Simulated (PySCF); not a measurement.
# SrO (SMILES [O][Sr]) at PBE/def2-TZVPP (core potential)

Aim: the energy change on altering one bond length of SrO at PBE/def2-TZVPP (core potential), from 2 runs. Input form: a Python script.

Program for the calculation: PySCF 2.14.0.

3 further runs of the same task are left out: 3 set aside as unsound or not needed.

## (1) The system as given

SrO has 2 atoms, charge 0, and is taken as a singlet. SMILES: `[O][Sr]`. The shape is that of a PBE0-D4/def2-TZVP optimisation.

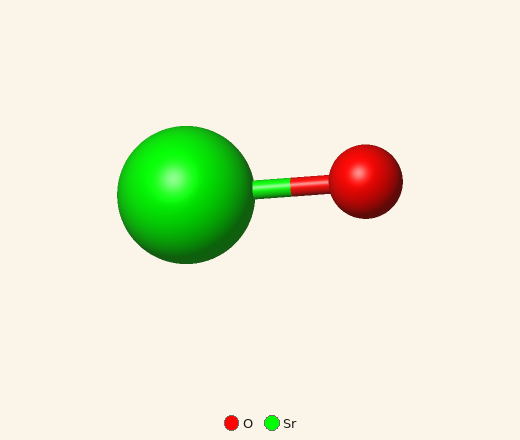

Viewed from a chosen angle; oxygen red, strontium green.

## (2) The energy at PBE/def2-TZVPP (core potential)

Contents of job.py:

```python
from pyscf import gto, dft

molecule = gto.M(
    atom='''
O      0.000000     0.000000     0.045510
Sr     0.000000     0.000000     1.957660
''',
    basis='def2-tzvpp',
    ecp={'Sr': 'def2-svp'},
    verbose=3,
    spin=0,
    max_memory=1860,
)

myscf = dft.RKS(molecule)
myscf.xc = 'pbe'
myscf.conv_tol = 1e-10
myscf.grids.level = 5
myscf.kernel()
if not myscf.converged:
    myscf = myscf.newton().run(myscf.mo_coeff, myscf.mo_occ)

etot = myscf.e_tot
print(f'total energy: {etot:.8f} hartree')
```

Launch:

```console
$ OMP_NUM_THREADS=1 python job.py
```

Output:

```text
converged SCF energy = -105.873720620483
total energy: -105.87372062 hartree
```

It took 4.8 s on 1 thread of Arm Neoverse V1, shared host; peak memory 0.32 GiB.

## (3) The distorted shape

Contents of run.py:

```python
from pyscf import gto, dft

mol = gto.M(
    atom='''
O      0.000000     0.000000    -0.241340
Sr     0.000000     0.000000     1.957660
''',
    verbose=3,
    basis='def2-tzvpp',
    max_memory=1860,
    ecp={'Sr': 'def2-svp'},
    charge=0,
)

mf = dft.RKS(mol, xc='pbe')
mf.grids.level = 5
mf.conv_tol = 1e-10
mf.kernel()
if not mf.converged:
    mf = mf.newton().run(mf.mo_coeff, mf.mo_occ)

e_final = mf.e_tot
print('Final energy', e_final)
```

Launch:

```console
$ OMP_NUM_THREADS=1 python run.py
```

Output:

```text
converged SCF energy = -105.854406408374
Final energy -105.85440640837416
```

It took 5.7 s on 1 thread of Arm Neoverse V1, shared host; peak memory 0.32 GiB.

## (4) Summary of results

Level: PBE/def2-TZVPP (core potential).

| quantity | value |
| --- | --- |
| first shape: total energy | -105.87372 Eh |
| first shape: dipole moment | 7.66 D |
| first shape: HOMO energy | -3.61 eV |
| first shape: LUMO energy | -2.29 eV |
| first shape: HOMO–LUMO gap | 1.32 eV |
| distorted shape: total energy | -105.85441 Eh |
| distorted shape: dipole moment | 8.76 D |
| distorted shape: HOMO energy | -3.48 eV |
| distorted shape: LUMO energy | -2.74 eV |
| distorted shape: HOMO–LUMO gap | 0.74 eV |
| energy change with the O1–Sr2 bond stretched from 1.912 to 2.199 Å | 0.526 eV |

In words: With the O1–Sr2 bond stretched from 1.912 to 2.199 Å the energy rises by 0.53 eV (50.7 kJ/mol). The first shape isn't relaxed at this level, so the change isn't measured from a minimum.
